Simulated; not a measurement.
Geometry relaxation of La3In

- system: La3In (4 atoms in the cell)
- method: DFT PBE, scalar-relativistic, plane waves, PAW, no spin polarisation

The structure was built on a prototype by a generator; it need not be a known phase. Figures and captions count atoms from 1; the log counts them from 0 in places.

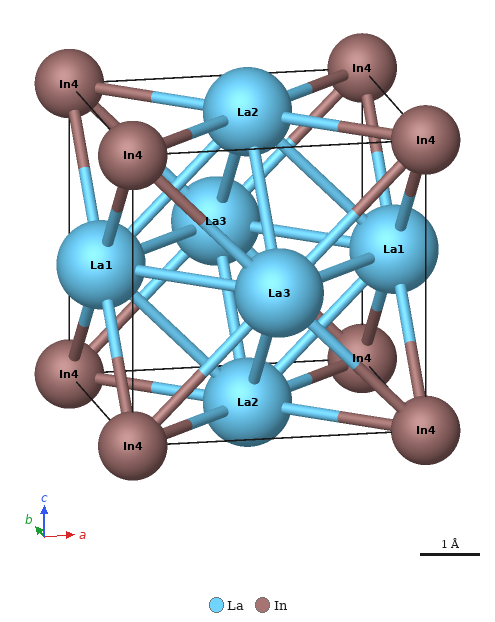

**Figure 1.** The structure as given in the input (ball-and-stick view of the cell of the calculation, seen slightly off an axis; atoms are numbered from 1 in the order of the input). Near neighbours in the crystal (not all of them lie inside the picture): La has 4 In at 3.60 Å and 8 La at 3.60 Å; In has 12 La at 3.60 Å.

### The input
```yaml
crystal:
  lattice:
    - [5.085402317, 0.0, 0.0]
    - [0.0, 5.085402317, 0.0]
    - [0.0, 0.0, 5.085402317]
  atoms:
    - { symbol: La, position: [0.0, 0.5, 0.5] }
    - { symbol: La, position: [0.5, 0.5, 0.0] }
    - { symbol: La, position: [0.5, 0.0, 0.5] }
    - { symbol: In, position: [0.0, 0.0, 0.0] }
basis:
  ecutwfc: 420
kpoints:
  mp_grid: { grid: [8, 8, 8] }
hamiltonian:
  xc: pbe
scf:
  occupations: { method: gaussian, width: 0.1 }
output:
  forces: true
  stress: true
  eigenvalues: true
relax:
  adjacent_minimum: "off"
  f_tol: 0.005
  max_steps: 80
  cell: { stress_tol: 0.05 }
```

Hardware: 4 threads of Arm Neoverse V2, 24 GiB of memory available, shared host.

Launch command:
```bash
dft run input.yaml --threads 4 --pin off --max-ram 10240MiB --backend cpu --events-out ev --progress --plain --runs-dir out
```

### Output
```
Engine: dft, aarch64-unknown-linux-gnu
Pseudopotentials: kind: paw
Pseudopotential: La, paw, valence charge 11, recommended cutoff 420 eV (normal), La.paw
Pseudopotential: In, paw, valence charge 13, recommended cutoff 420 eV (normal), In.paw
Functional definition: PBE
  parameter kappa = 0.804
  parameter beta = 0.06672455060314922
  exchange = pbe_x(kappa = kappa, mu = beta*pi^2/3)
  correlation = pbe_c(beta = beta)
Crystal: 4 atoms, lattice volume = 131.515 Å³
Basis set: ecut = 420 eV, 2553 PW (Γ), exchange–correlation on 72×72×72 points (8 copies of the dense FFT grid, shifted against one another)
Bands: 28, of which v1, the nominal top of the filled ones, is band 23 counted from 1 (22 counted from 0)
Symmetry: 48 space group operations
Space group: Pm-3m (ITA 221), of the structure as read, at distance tolerance 5.1e-5 Å
k-points: 35 of 512
Non-local potential: La, projectors of the file, l = 0: 3, l = 1: 2, l = 2: 2, l = 3: 3
Non-local potential: In, projectors of the file, l = 0: 2, l = 1: 2, l = 2: 2, l = 3: 2
PAW form: soft (Blöchl's): semilocal exchange-correlation on the pseudo side does not see the compensation charge
PAW one-centre angular grid: La, 590 points (default); XC on 64 Gauss nodes
PAW one-centre angular grid: In, 590 points (default); XC on 64 Gauss nodes
Initial density: superposition of atomic densities (neutral atoms: chi_scale 0, normalization atom), corrected by the library's trained network
Initial wavefunctions: pseudopotential atomic-orbital guess
Functional: x = pbe(κ = 0.804, μ = 0.2195149727645171), c = pbe(β = 0.06672455060314922)
SCF iter   1: F=—  HF=-24349.365567 eV  |F-HF|=—  |Δ(HF+E_count)|=         —  Δρ=4.29e-3  dr2=5.80e-2  ethr=1.77e-3  ⟨swp⟩=5.4  Hψ=4404  notcnv=0
preconditioner: auto → Kerker (q_TF=auto, 2.290 Å⁻¹)  [metal: Δε(μ)=0.030 eV  Ē_g=12.139 eV  σ=0.100 eV  W_gap=0.17  n_scr=26 (ndim 8)  ℏωp=20.5 eV  f_vac=0.000  D(μ)=7.03/eV (n_scr^D=80)]
SCF iter   2: F=—  HF=-24349.356476 eV  |F-HF|=—  |Δ(HF+E_count)|=   9.09e-3  Δρ=2.79e-3  dr2=2.61e-2  ethr=1.26e-4  ⟨swp⟩=1.1  Hψ=1263  notcnv=0
SCF iter   3: F=—  HF=-24349.351080 eV  |F-HF|=—  |Δ(HF+E_count)|=   5.40e-3  Δρ=5.90e-4  dr2=4.83e-4  ethr=5.67e-5  ⟨swp⟩=2.2  Hψ=1407  notcnv=0  defer=1
SCF iter   4: F=—  HF=-24349.351021 eV  |F-HF|=—  |Δ(HF+E_count)|=   5.97e-5  Δρ=2.17e-4  dr2=8.16e-5  ethr=1.05e-6  ⟨swp⟩=2.1  Hψ=1635  notcnv=0  defer=1
SCF iter   5: F=—  HF=-24349.351104 eV  |F-HF|=—  |Δ(HF+E_count)|=   8.29e-5  Δρ=4.22e-5  dr2=2.20e-6  ethr=1.77e-7  ⟨swp⟩=2.4  Hψ=1477  notcnv=0
SCF iter   6: F=-24349.351104 eV  HF=-24349.351104 eV  |F-HF|=1.80e-8  |Δ(HF+E_count)|=   3.88e-7  Δρ=8.19e-6  dr2=7.89e-8  ethr=2.17e-10  ⟨swp⟩=8.7  Hψ=5732  notcnv=0
SCF 1 converged in 6 iterations: F = -24349.351104 eV  dr2 = 7.89e-8
  greatest PAW one-centre occupation: 0.979 electrons in one spin orbital (limit 2), on the In atom at site 3 (counted from 0), in its partial waves of l = 2
relax step   1: F+E_penalty+E_count = -24349.35110397 eV  Δ(F+E_penalty+E_count) = +0.000e0 eV  max|allowed force component| = 1.768e-29 eV/Å  Δτ_max = 0.0000 Å  P = -0.178 GPa  Ω = 131.515 Å³  (6 SCF iters, dr2 threshold 1.00e-7 eV, accepted)
Crystal: 4 atoms, lattice volume = 130.875 Å³
Basis set: ecut = 420 eV, 2517 PW (Γ), exchange–correlation on 72×72×72 points (8 copies of the dense FFT grid, shifted against one another)
Initial density: handed on by an earlier stage of this run
Initial wavefunctions: those handed on with the density
iter 1 solved again at ethr=5.61e-7 eV; its pass at ethr=3.10e-3 eV (dr2=2.58e-4 eV) is discarded
SCF iter   1: F=—  HF=-24349.351501 eV  |F-HF|=—  |Δ(HF+E_count)|=         —  Δρ=2.75e-4  dr2=2.95e-4  ethr=5.61e-7  ⟨swp⟩=2.0  Hψ=6682  notcnv=0
preconditioner: auto → Kerker (q_TF=auto, 2.292 Å⁻¹)  [metal: Δε(μ)=0.007 eV  Ē_g=12.122 eV  σ=0.100 eV  W_gap=0.04  n_scr=26 (ndim 8)  ℏωp=20.5 eV  f_vac=0.000  D(μ)=7.19/eV (n_scr^D=80)]
SCF iter   2: F=—  HF=-24349.351443 eV  |F-HF|=—  |Δ(HF+E_count)|=   5.82e-5  Δρ=1.56e-4  dr2=1.02e-4  ethr=5.61e-7  ⟨swp⟩=2.0  Hψ=1019  notcnv=0
SCF iter   3: F=—  HF=-24349.351414 eV  |F-HF|=—  |Δ(HF+E_count)|=   2.87e-5  Δρ=2.05e-5  dr2=9.83e-7  ethr=2.21e-7  ⟨swp⟩=2.0  Hψ=1195  notcnv=0
SCF iter   4: F=—  HF=-24349.351494 eV  |F-HF|=—  |Δ(HF+E_count)|=   7.94e-5  Δρ=8.76e-6  dr2=7.91e-8  ethr=1.72e-10  ⟨swp⟩=8.7  Hψ=5880  notcnv=0
SCF iter   5: F=-24349.351494 eV  HF=-24349.351494 eV  |F-HF|=3.11e-9  |Δ(HF+E_count)|=   9.64e-9  Δρ=1.54e-6  dr2=6.51e-9  ethr=1.72e-10  ⟨swp⟩=3.0  Hψ=3467  notcnv=0
SCF 2 converged in 5 iterations: F = -24349.351494 eV  dr2 = 6.51e-9
relax step   2: F+E_penalty+E_count = -24349.35149370 eV  Δ(F+E_penalty+E_count) = -3.897e-4 eV  max|allowed force component| = 2.309e-30 eV/Å  Δτ_max = 0.0000 Å  P = +0.006 GPa  Ω = 130.875 Å³  energy of the carried Pulay correction = +4.358e-5 eV  (5 SCF iters, dr2 threshold 7.93e-8 eV, accepted)
Initial wavefunctions: pseudopotential atomic-orbital guess (no wavefunctions were taken with the density)
iter 1 solved again at ethr=1.97e-7 eV; its pass at ethr=3.10e-3 eV (dr2=9.07e-5 eV) is discarded
SCF iter   1: F=—  HF=-24349.351373 eV  |F-HF|=—  |Δ(HF+E_count)|=         —  Δρ=4.43e-6  dr2=8.78e-9  ethr=1.97e-7  ⟨swp⟩=4.1  Hψ=7451  notcnv=0
eigensolver tolerance schedule: the retry pair's looser diagonalisation over-reported the residual by 10325.30 of it (diagonalisation noise at 1.91 of the residual, at the tolerance the schedule requests for it); recorded, not acted on — ethr = c·dr2/N_el stays at c = 1.0e-1
preconditioner: auto → Kerker (q_TF=auto, 2.292 Å⁻¹)  [metal: Δε(μ)=0.024 eV  Ē_g=12.123 eV  σ=0.100 eV  W_gap=0.13  n_scr=26 (ndim 8)  ℏωp=20.5 eV  f_vac=0.000  D(μ)=7.20/eV (n_scr^D=80)]
SCF iter   2: F=—  HF=-24349.351453 eV  |F-HF|=—  |Δ(HF+E_count)|=   8.02e-5  Δρ=2.24e-6  dr2=4.79e-9  ethr=1.91e-11  ⟨swp⟩=3.5  Hψ=2672  notcnv=0
SCF iter   3: F=—  HF=-24349.351453 eV  |F-HF|=—  |Δ(HF+E_count)|=  1.86e-10  Δρ=6.89e-7  dr2=8.09e-10  ethr=1.04e-11  ⟨swp⟩=2.5  Hψ=1440  notcnv=0
SCF iter   4: F=-24349.351453 eV  HF=-24349.351453 eV  |F-HF|=0.00e0  |Δ(HF+E_count)|=  1.67e-10  Δρ=1.42e-7  dr2=3.10e-11  ethr=1.00e-12  ⟨swp⟩=5.6  Hψ=4979  notcnv=0
SCF 3 converged in 4 iterations: F = -24349.351453 eV  dr2 = 3.10e-11
relax step   3: F+E_penalty+E_count = -24349.35145269 eV  Δ(F+E_penalty+E_count) = +4.102e-5 eV  max|allowed force component| = 4.536e-30 eV/Å  Δτ_max = 0.0000 Å  P = +0.006 GPa  Ω = 130.875 Å³  stress off target by 5.82e-3 GPa  SCF on the basis re-selected at this cell (its energy is not comparable with the rows above)  (4 SCF iters)
```

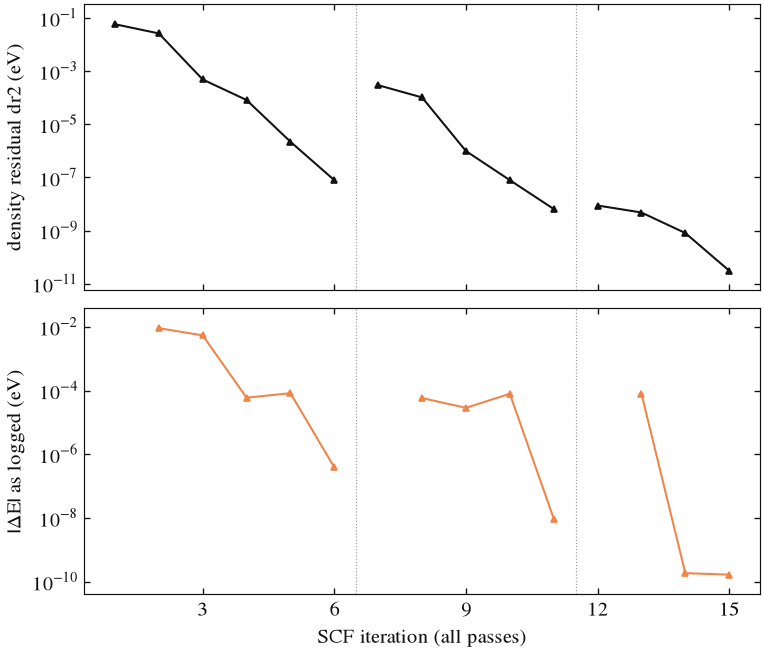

**Figure 2.** Convergence of the self-consistent field: density residual dr2 and size of the energy change against the SCF iteration. The dotted lines part the SCF passes of the relaxation: geometry steps, rejected trials and re-solves on a re-selected basis. The passes take 6, 5 and 4 iterations.

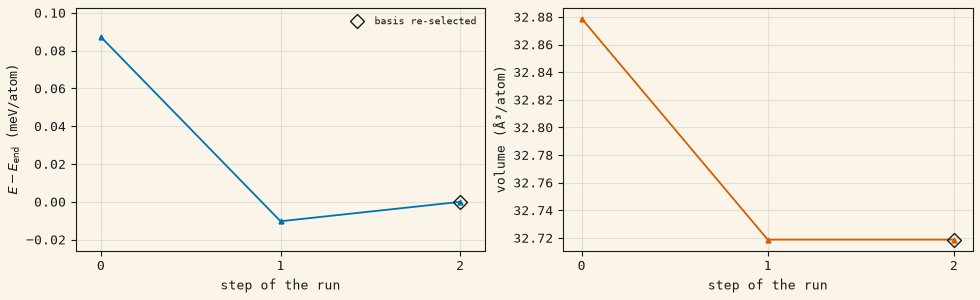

**Figure 3.** Progress of the relaxation, step by step (the first geometry is step 0 here and step 1 in the log). Over 1 geometry step the energy falls by 0.1 meV per atom. All forces vanish by symmetry, so only the cell relaxes. The pressure goes from −0.18 to 0.01 GPa. The atoms keep their places relative to the cell (all moves are under 0.005 Å). The volume changes by −0.5 %, with a = b = c 5.085 → 5.077 Å (−0.2 %). Among the contacts that change: La1–La2 3.596 → 3.590 Å, La1–In4 3.596 → 3.590 Å. The space group stays Pm-3m (No. 221). A last SCF at the same geometry on a re-selected plane-wave basis shifts the energy by +0.0 meV per atom. (Atoms are counted from 1 in the order of the input.)

```
basis re-selected at this cell: Δ(F+E_penalty+E_count) = +4.102e-5 eV, ΔP = +0.000 GPa vs the last step (what re-selecting the basis moved, of the pressure what is left beyond the Pulay correction that the steps carried, after the strain that the cell walked since its last selection, with what the two solves' SCF thresholds leave and, on support functions, any second-order correction that the steps lacked; it is no measure of the basis error at this ecutwfc). This SCF's stress stands 5.82e-3 GPa from its target on what of the cell is left free (relax.cell.stress_tol is 5.00e-2 GPa) and its largest allowed force component is 4.54e-30 eV/Å (relax.f_tol is 5.00e-3 eV/Å): within both
SCF converged after 4 iterations
Free energy (F): -24349.351453 eV
Harris-Foulkes:  -24349.351453 eV  (|F-HF|=0.00e0)
Internal energy: -24349.315441 eV  (E = F + TS)
E sigma→0 (E₀):  -24349.333447 eV
Entropy (-TS):   -0.036012 eV (-9.003 meV/atom)
Fermi energy:    11.401916 eV
--- Per-component energies (eV) ---
  E_band       = -124.490632
  E_kinetic    = 823.256257
  E_local      = -2111.049829  (includes V_loc(G=0)·N_el)
  E_nonlocal   = 649.767403
  E_hartree    = 773.829417
  E_xc         = -634.692656
  E_vxc        = -543.924988  (∫ρ·V_xc dr)
  E_paw        = -20401.417877  (= ΣΔE_a)
  E_vpaw       = -490.198332  (= ΣTr[D̂ρ^β])
  E_aug_tail   = 0.000024  (compensation charges beyond the density's cutoff)
  E_ewald      = -3449.008181
  E_smearing   = -0.036012  (= −TS)
  E_closure    = -0.000000  (closes the sum)
  Σ components = -24349.351453   (vs F -24349.351453, Δ=0.00e0)
--- Forces (eV/Å), atoms counted from 1 ---
  atom   1  La    -0.00000000    -0.00000000     0.00000000
  atom   2  La     0.00000000     0.00000000     0.00000000
  atom   3  La     0.00000000    -0.00000000     0.00000000
  atom   4  In     0.00000000     0.00000000    -0.00000000
  max |Σ_I F_I| component: 9.20e-30 eV/Å
--- Stress (GPa, compression-positive) ---
        0.005819       0.000000       0.000000
        0.000000       0.005819       0.000000
        0.000000       0.000000       0.005819
  P = ⅓ Tr σ = 0.0058 GPa (0.058 kbar)
--- Band table (eV; the first three rows and the last of 35) ---
  k-point 0: bands = ["-21.4653", "-21.1513", "-21.1513", "-5.7052", "-5.7052", "-5.7052", "-4.8614", "-4.8614", "-4.8614", "-4.4249", "-4.4249", "-4.4249", "-2.3669", "-2.3669", "-2.3669", "-2.3572", "-2.3572", "5.5614", "8.7797", "10.5066", "10.5066", "10.5474", "10.5474", "10.5474", "12.1827", "12.1827", "12.1827", "12.7908"]
  k-point 1: bands = ["-21.4549", "-21.1622", "-21.1512", "-5.6802", "-5.6802", "-5.6673", "-4.8746", "-4.8746", "-4.8707", "-4.4874", "-4.4467", "-4.4467", "-2.3668", "-2.3617", "-2.3617", "-2.3556", "-2.3530", "5.6783", "8.9261", "10.3599", "10.5835", "10.5960", "10.5960", "10.6557", "12.0831", "12.1353", "12.1353", "12.7464"]
  k-point 2: bands = ["-21.4261", "-21.1921", "-21.1507", "-5.6124", "-5.6124", "-5.5560", "-4.9156", "-4.9156", "-4.8928", "-4.6571", "-4.4976", "-4.4976", "-2.3666", "-2.3517", "-2.3493", "-2.3493", "-2.3430", "5.9967", "9.3157", "9.8821", "10.6740", "10.6740", "10.6792", "11.0738", "12.1048", "12.1343", "12.1343", "12.6232"]
  k-point 34: bands = ["-21.2539", "-21.2539", "-21.2539", "-6.1696", "-5.5977", "-5.5977", "-5.5977", "-4.4717", "-4.4717", "-4.4241", "-4.4241", "-4.4241", "-2.3655", "-2.3655", "-2.3655", "-2.3431", "-2.3431", "6.0680", "10.2967", "10.2967", "10.2967", "11.6498", "11.6498", "11.6498", "12.6065", "12.7858", "12.7858", "12.7858"]
--- Relaxed structure (2 steps of the walk, 2 accepted, 1 SCFs on fresh bases) ---
  F+E_penalty+E_count = -24349.35145269 eV   max|allowed force component| = 4.536e-30 eV/Å   (the final SCF, on the basis selected at the relaxed cell)
  cell:  # Å, volume = 130.8752 Å³
    - [5.0771392188219595, 1.283953296258157e-34, -6.419766481290785e-35]
    - [1.283953296258157e-34, 5.0771392188219595, 0.0]
    - [-6.419766481290785e-35, 0.0, 5.0771392188219595]
  atoms:
    - { symbol: La, position: [1.2328037810161907e-38, 0.5, 0.5] }
    - { symbol: La, position: [0.5, 0.5, -4.931215124064362e-38] }
    - { symbol: La, position: [0.5, -1.6026449153208876e-37, 0.5] }
    - { symbol: In, position: [8.013224576604518e-37, 3.698411343048239e-38, -4.93121512406432e-38] }
```

### Trajectory as extended XYZ (Å, eV, eV/Å), 3 frames, from step=1 to step=3
```
4
Lattice="5.0854 0.0000 0.0000 0.0000 5.0854 0.0000 0.0000 0.0000 5.0854" Properties=species:S:1:pos:R:3:forces:R:3 step=1 energy=-24349.35110 pressure_GPa=-0.18
La    0.0000    2.5427    2.5427    0.0000   0.0000   0.0000
La    2.5427    2.5427    0.0000    0.0000   0.0000   0.0000
La    2.5427    0.0000    2.5427    0.0000   0.0000   0.0000
In    0.0000    0.0000    0.0000    0.0000   0.0000   0.0000
4
Lattice="5.0771 0.0000 0.0000 0.0000 5.0771 0.0000 0.0000 0.0000 5.0771" Properties=species:S:1:pos:R:3:forces:R:3 step=2 energy=-24349.35149 pressure_GPa=0.01
La    0.0000    2.5386    2.5386    0.0000   0.0000   0.0000
La    2.5386    2.5386    0.0000    0.0000   0.0000   0.0000
La    2.5386    0.0000    2.5386    0.0000   0.0000   0.0000
In    0.0000    0.0000    0.0000    0.0000   0.0000   0.0000
4
Lattice="5.0771 0.0000 0.0000 0.0000 5.0771 0.0000 0.0000 0.0000 5.0771" Properties=species:S:1:pos:R:3:forces:R:3 step=3 energy=-24349.35145 pressure_GPa=0.01
La    0.0000    2.5386    2.5386    0.0000   0.0000   0.0000
La    2.5386    2.5386    0.0000    0.0000   0.0000   0.0000
La    2.5386    0.0000    2.5386    0.0000   0.0000   0.0000
In    0.0000    0.0000    0.0000    0.0000   0.0000   0.0000
```

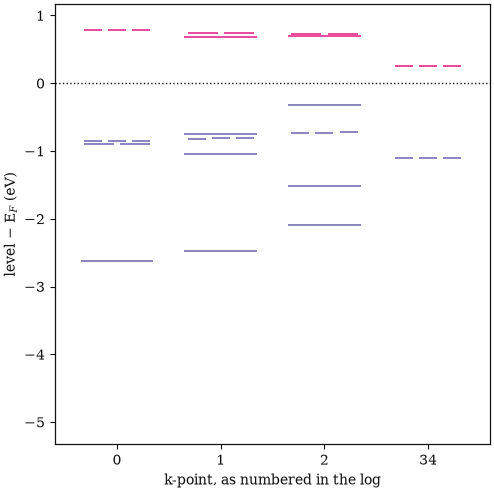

**Figure 4.** Kohn–Sham levels near the Fermi level (dotted) at the few k-points that the log prints; levels within 0.02 eV of each other stand side by side. The system is metallic on the full mesh.

### Key numbers

| quantity | value |
| --- | --- |
| outcome | converged |
| space group (tolerance 0.01 Å) | Pm-3m (221) |
| electrons treated | 46 |
| free energy | −24349.3515 eV |
| Fermi energy | 11.402 eV |
| gap on the k-point mesh | none (metallic) |
| pressure | 0.01 GPa |
| final volume | 130.88 Å³ |
| largest force (length of the vector) at the end | under 0.001 eV/Å |
| final cell | a = 5.077 Å, b = 5.077 Å, c = 5.077 Å, α = 90.00°, β = 90.00°, γ = 90.00° |
| wall time | 6.9 s (CPU time 25 s) |
| peak memory | 0.53 GiB |
